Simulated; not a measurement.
# MnPt: magnetic order and moments, part 2 of 2

The task, for MnPt: sweep the held total moment.

DFT PBEsol, scalar-relativistic, plane waves, PAW. Earlier steps stand in the parts before.

### Step 7. Held total moment: 3.12 μB

input.yaml reads:

```yaml
crystal:
  lattice:
    - [1.7747809235, 1.7747809235, 3.7625483332]
    - [1.7747809235, 3.7625483332, 1.7747809235]
    - [3.7625483332, 1.7747809235, 1.7747809235]
  atoms:
    - { symbol: Mn, position: [0.0, 0.0, 0.0] }
    - { symbol: Pt, position: [0.5, 0.5, 0.5] }
basis:
  ecutwfc: 420
kpoints:
  mp_grid: { grid: [18, 18, 18] }
hamiltonian:
  xc: pbesol
scf:
  occupations: { method: gaussian, width: 0.1 }
  lower_state_search: "off"
output:
  forces: true
  stress: true
  eigenvalues: true
magnetization:
  spin_polarized: true
  initial_magnetization: 3.12
  spin_locking: { lock_magnetization: hard }
```

The run is started by

```bash
dft run input.yaml --threads 1 --pin off --max-ram 2560MiB --backend cpu --events-out ev --progress --plain --runs-dir out
```

The program printed, shortened:

```text
Warning: output.stress: scf.convergence.dr2_threshold = 1e-7 eV (the SCF's general default) is looser than the 2e-10 eV advised for a printed stress (1e-10 eV for each atom of the cell: 2). What an SCF threshold leaves in a stress goes as its square root, and in the free energy as the [...]
Warning: RAYON_NUM_THREADS=1 ignored (pool sized by the plan → 1); use --threads N
[...]
Pseudopotentials: kind: paw
Pseudopotential: Mn, paw, valence charge 15, recommended cutoff 420 eV (normal), Mn.paw
Pseudopotential: Pt, paw, valence charge 18, recommended cutoff 420 eV (normal), Pt.paw
Functional definition: PBEsol
[...]
Crystal: 2 atoms, lattice volume = 28.892 Å³
Basis set: ecut = 420 eV, 561 PW (Γ), FFT grids on a1−a3, a2−a3, a3, exchange–correlation on 40×40×64 points (8 copies of the dense FFT grid, shifted against one another)
Bands: 23, of which v1, the nominal top of the filled ones, is band 17 counted from 1 (16 counted from 0)
Symmetry: 12 space group operations
[...]
SCF converged after 12 iterations
Stability checked in part: among states of this total moment the steps that led to this state did not find it unstable. No probe was made; neither looks for a lower state of another moment (fixed_total_moment; see scf.lower_state_search)
Magnetization: 3.1200 μB (18.0600 up, 14.9400 down)
Absolute magnetization: 3.2223 μB (∫|ρ↑−ρ↓|, with the PAW one-centre terms)
Spin contamination: 0.1438 ħ² per cell (⟨S²⟩ above its minimum at these occupations)
Per-site moments (μB) at R_I (Å): [(2.999446400769032, 1.0983447337092398), (0.05774093282197314, 1.0983447337092398)]
Free energy (F): -16252.544509 eV
[...]
E sigma→0 (E₀):  -16252.535894 eV
Entropy (-TS):   -0.017230 eV (-8.615 meV/atom)
Fermi energy:    19.607745 (↑ 19.407315, ↓ 19.808174) eV
[...]
--- Forces (eV/Å), atoms counted from 1 ---
  atom   1  Mn    -0.00000000     0.00000000    -0.00000000
  atom   2  Pt     0.00000000     0.00000000     0.00000000
[...]
--- Stress (GPa, compression-positive) ---
       -7.276781       0.872624       0.872624
        0.872624      -7.276781       0.872624
        0.872624       0.872624      -7.276781
  P = ⅓ Tr σ = -7.2768 GPa (-72.768 kbar)
--- Band table (eV; the first three rows and the last of 1160) ---
[... band rows left out ...]
[...]
```

It took 53 s on 1 thread of Intel Xeon Platinum 8259CL at 2.50GHz (Skylake/Cascade Lake), shared host; peak memory 0.85 GiB.

Read-out: -8126.2679 eV/atom at zero smearing, pressure -7.28 GPa and no gap on the mesh. Site moments in spheres: Mn +3.00, Pt +0.06 μB; cell moment 3.12 μB.

### Step 8. Held total moment set to 3.75 μB

Edit input.yaml of step 7 so:

```diff
@@ -23,3 +23,3 @@
   spin_polarized: true
-  initial_magnetization: 3.12
+  initial_magnetization: 3.75
   spin_locking: { lock_magnetization: hard }
```

The run is started by

```bash
dft run input.yaml --threads 1 --pin off --max-ram 2560MiB --backend cpu --events-out ev --progress --plain --runs-dir out
```

The program printed, shortened:

```text
Warning: output.stress: scf.convergence.dr2_threshold = 1e-7 eV (the SCF's general default) is looser than the 2e-10 eV advised for a printed stress (1e-10 eV for each atom of the cell: 2). What an SCF threshold leaves in a stress goes as its square root, and in the free energy as the [...]
Warning: RAYON_NUM_THREADS=1 ignored (pool sized by the plan → 1); use --threads N
[...]
Pseudopotentials: kind: paw
Pseudopotential: Mn, paw, valence charge 15, recommended cutoff 420 eV (normal), Mn.paw
Pseudopotential: Pt, paw, valence charge 18, recommended cutoff 420 eV (normal), Pt.paw
Functional definition: PBEsol
[...]
Crystal: 2 atoms, lattice volume = 28.892 Å³
Basis set: ecut = 420 eV, 561 PW (Γ), FFT grids on a1−a3, a2−a3, a3, exchange–correlation on 40×40×64 points (8 copies of the dense FFT grid, shifted against one another)
Bands: 23, of which v1, the nominal top of the filled ones, is band 17 counted from 1 (16 counted from 0)
Symmetry: 12 space group operations
[...]
SCF converged after 11 iterations
Stability checked in part: among states of this total moment the steps that led to this state did not find it unstable. No probe was made; neither looks for a lower state of another moment (fixed_total_moment; see scf.lower_state_search)
Magnetization: 3.7500 μB (18.3750 up, 14.6250 down)
Absolute magnetization: 3.8057 μB (∫|ρ↑−ρ↓|, with the PAW one-centre terms)
Spin contamination: 0.1025 ħ² per cell (⟨S²⟩ above its minimum at these occupations)
Per-site moments (μB) at R_I (Å): [(3.4110170699643527, 1.0983447337092398), (0.2261050029011066, 1.0983447337092398)]
Free energy (F): -16252.641770 eV
[...]
E sigma→0 (E₀):  -16252.635956 eV
Entropy (-TS):   -0.011627 eV (-5.814 meV/atom)
Fermi energy:    19.618905 (↑ 19.538915, ↓ 19.698894) eV
[...]
--- Forces (eV/Å), atoms counted from 1 ---
  atom   1  Mn    -0.00000000    -0.00000000     0.00000000
  atom   2  Pt     0.00000000     0.00000000     0.00000000
[...]
--- Stress (GPa, compression-positive) ---
       -1.699004      -0.217152      -0.217152
       -0.217152      -1.699004      -0.217152
       -0.217152      -0.217152      -1.699004
  P = ⅓ Tr σ = -1.6990 GPa (-16.990 kbar)
--- Band table (eV; the first three rows and the last of 1160) ---
[... band rows left out ...]
[...]
```

Wall time 57 s (1 thread of Intel Xeon Platinum 8259CL at 2.50GHz (Skylake/Cascade Lake), shared host); peak memory 0.85 GiB.

Result: -8126.3180 eV/atom at zero smearing, pressure -1.70 GPa and no gap on the mesh. Site moments in spheres: Mn +3.41, Pt +0.23 μB; cell moment 3.75 μB.

### Step 9. Held total moment: 4.38 μB

Edit input.yaml of step 8 so:

```diff
@@ -23,3 +23,3 @@
   spin_polarized: true
-  initial_magnetization: 3.75
+  initial_magnetization: 4.38
   spin_locking: { lock_magnetization: hard }
```

The run is started by

```bash
dft run input.yaml --threads 1 --pin off --max-ram 2560MiB --backend cpu --events-out ev --progress --plain --runs-dir out
```

The program printed, shortened:

```text
[...]
SCF converged after 10 iterations
Stability checked in part: among states of this total moment the steps that led to this state did not find it unstable. No probe was made; neither looks for a lower state of another moment (fixed_total_moment; see scf.lower_state_search)
Magnetization: 4.3800 μB (18.6900 up, 14.3100 down)
Absolute magnetization: 4.3974 μB (∫|ρ↑−ρ↓|, with the PAW one-centre terms)
Spin contamination: 0.0475 ħ² per cell (⟨S²⟩ above its minimum at these occupations)
Per-site moments (μB) at R_I (Å): [(3.700539805980813, 1.0983447337092398), (0.48636364210498173, 1.0983447337092398)]
Free energy (F): -16252.601085 eV
[...]
E sigma→0 (E₀):  -16252.597179 eV
Entropy (-TS):   -0.007813 eV (-3.907 meV/atom)
Fermi energy:    19.767906 (↑ 20.021483, ↓ 19.514329) eV
[...]
--- Forces (eV/Å), atoms counted from 1 ---
  atom   1  Mn    -0.00000000     0.00000000     0.00000000
  atom   2  Pt    -0.00000000     0.00000000     0.00000000
[...]
--- Stress (GPa, compression-positive) ---
        3.252067       0.267626       0.267626
        0.267626       3.252067       0.267626
        0.267626       0.267626       3.252067
  P = ⅓ Tr σ = 3.2521 GPa (32.521 kbar)
--- Band table (eV; the first three rows and the last of 1160) ---
  k-point 0 ↑: bands = ["-79.0627", "-60.8150", "-33.2786", "-33.1325", "-33.1325", "-29.7167", "-29.5853", "-29.5853", "10.0098", "13.2777", "15.6482", "15.6482", "16.5387", "16.5387", "17.2289", "18.1906", "18.1906", "19.5600", "19.5600", "19.6828", "26.3130", "33.9335", "36.0682"]
[...]
```

Run time: 75 s. Hardware: 1 thread of Intel Xeon Platinum 8259CL at 2.50GHz (Skylake/Cascade Lake), shared host; peak memory 0.84 GiB.

This run gives -8126.2986 eV/atom at zero smearing, pressure 3.25 GPa and no gap on the mesh. Site moments in spheres: Mn +3.70, Pt +0.49 μB; cell moment 4.38 μB.

### Step 10. Held total moment: 5 μB

Edit input.yaml of step 9 so:

```diff
@@ -23,3 +23,3 @@
   spin_polarized: true
-  initial_magnetization: 4.38
+  initial_magnetization: 5.0
   spin_locking: { lock_magnetization: hard }
```

The run is started by

```bash
dft run input.yaml --threads 1 --pin off --max-ram 2560MiB --backend cpu --events-out ev --progress --plain --runs-dir out
```

The program printed, shortened:

```text
Warning: output.stress: scf.convergence.dr2_threshold = 1e-7 eV (the SCF's general default) is looser than the 2e-10 eV advised for a printed stress (1e-10 eV for each atom of the cell: 2). What an SCF threshold leaves in a stress goes as its square root, and in the free energy as the [...]
Warning: RAYON_NUM_THREADS=1 ignored (pool sized by the plan → 1); use --threads N
[...]
Pseudopotentials: kind: paw
Pseudopotential: Mn, paw, valence charge 15, recommended cutoff 420 eV (normal), Mn.paw
Pseudopotential: Pt, paw, valence charge 18, recommended cutoff 420 eV (normal), Pt.paw
Functional definition: PBEsol
[...]
Crystal: 2 atoms, lattice volume = 28.892 Å³
Basis set: ecut = 420 eV, 561 PW (Γ), FFT grids on a1−a3, a2−a3, a3, exchange–correlation on 40×40×64 points (8 copies of the dense FFT grid, shifted against one another)
Bands: 23, of which v1, the nominal top of the filled ones, is band 17 counted from 1 (16 counted from 0)
Symmetry: 12 space group operations
[...]
an eigenvalue changed by more than its tolerance at an iteration that met the thresholds in force, so the SCF went on 1 time: the last check found none over its tolerance
Magnetization: 5.0000 μB (19.0000 up, 14.0000 down)
Absolute magnetization: 5.0017 μB (∫|ρ↑−ρ↓|, with the PAW one-centre terms)
Spin contamination: 0.0218 ħ² per cell (⟨S²⟩ above its minimum at these occupations)
Per-site moments (μB) at R_I (Å): [(3.9566027355973556, 1.0983447337092398), (0.7211571886040601, 1.0983447337092398)]
Free energy (F): -16252.271495 eV
[...]
E sigma→0 (E₀):  -16252.268321 eV
Entropy (-TS):   -0.006347 eV (-3.173 meV/atom)
Fermi energy:    20.130119 (↑ 20.931825, ↓ 19.328414) eV
[...]
--- Forces (eV/Å), atoms counted from 1 ---
  atom   1  Mn    -0.00000000     0.00000000     0.00000000
  atom   2  Pt    -0.00000000     0.00000000     0.00000000
[...]
--- Stress (GPa, compression-positive) ---
        9.825833      -0.384878      -0.384878
       -0.384878       9.825833      -0.384878
       -0.384878      -0.384878       9.825833
  P = ⅓ Tr σ = 9.8258 GPa (98.258 kbar)
--- Band table (eV; the first three rows and the last of 1160) ---
[... band rows left out ...]
[...]
```

Run time: 69 s. Hardware: 1 thread of Intel Xeon Platinum 8259CL at 2.50GHz (Skylake/Cascade Lake), shared host; peak memory 0.85 GiB.

Read-out: -8126.1342 eV/atom at zero smearing, pressure 9.83 GPa and no gap on the mesh. Site moments in spheres: Mn +3.96, Pt +0.72 μB; cell moment 5.00 μB.

### Step 11. The sweep of the held total moment side by side

The total moment of the cell is held at each value, at fixed atoms.

| held moment (μB/cell) | energy above the lowest (meV/atom) | pressure (GPa) |
| --- | --- | --- |
| 0.00 | 277 | -24.8 |
| 0.62 | 263 | -23.8 |
| 1.25 | 217 | -21.3 |
| 1.88 | 163 | -18.0 |
| 2.50 | 114 | -13.0 |
| 3.12 | 50.0 | -7.3 |
| 3.75 | 0.00 | -1.7 |
| 4.38 | 19.4 | 3.3 |
| 5.00 | 184 | 9.8 |

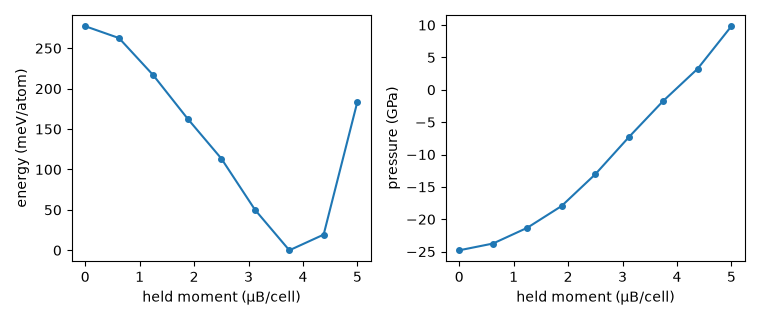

Energy above the lowest point and pressure against the held moment.

### Step 12. Outcome

This closing draws on all 2 parts.

```
                    quantity         value
held moment of lowest energy  3.75 μB/cell
```

What this shows: The energy is lowest at 3.75 μB per cell on this grid, 277 meV/atom under the state without net moment. The pressure climbs by 34.6 GPa from the first to the last point: a larger moment wants a larger cell. Spin-orbit coupling is left out for Pt.
